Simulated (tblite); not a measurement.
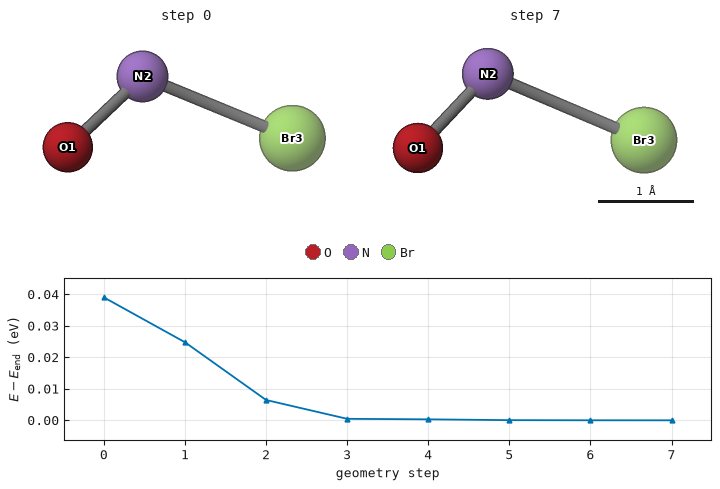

First and last geometry of a relaxation of NOBr, with the history of the run. The picture is a ball-and-stick view, seen at a tilt.

Method: GFN2-xTB geometry optimisation, gas phase (tblite 0.8.0). 

**What do the curves and the structures tell?**

It converged. After 7 geometry steps the energy has fallen by 0.039 eV. The atom that moves furthest after the best rigid fit is N2 (0.051 Å). Largest moves by element: N 0.051 Å, Br 0.036 Å, O 0.015 Å. Among the contacts that change: N2–Br3 1.898 → 1.982 Å, O1–N2 1.177 → 1.158 Å. Bond angles that change, for instance: O1–N2–Br3 120.6° → 116.9°.
